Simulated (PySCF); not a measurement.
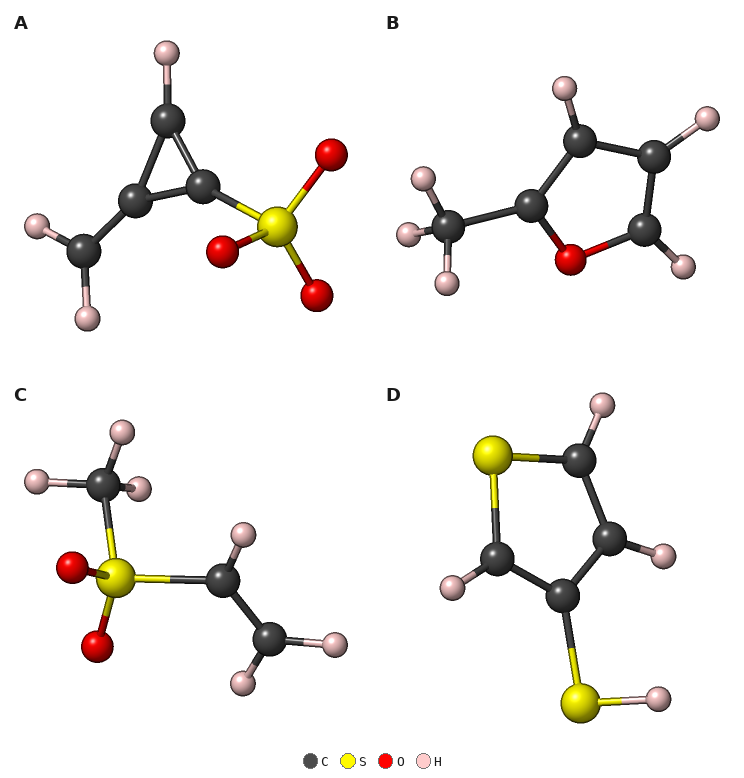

The picture comes from a calculation with PySCF.

Which panel belongs to which SMILES?
(1) C=CS(C)(=O)=O
(2) C=C1C=C1S(=O)(=O)[O-]
(3) Sc1ccsc1
(4) Cc1ccco1

Answer. A is (2), B is (4), C is (1), D is (3).

Run times: 4 timed runs behind this (inputs of 10 to 12 atoms) took 37 s to 2.5 min of wall time each, on one thread (processor not recorded).
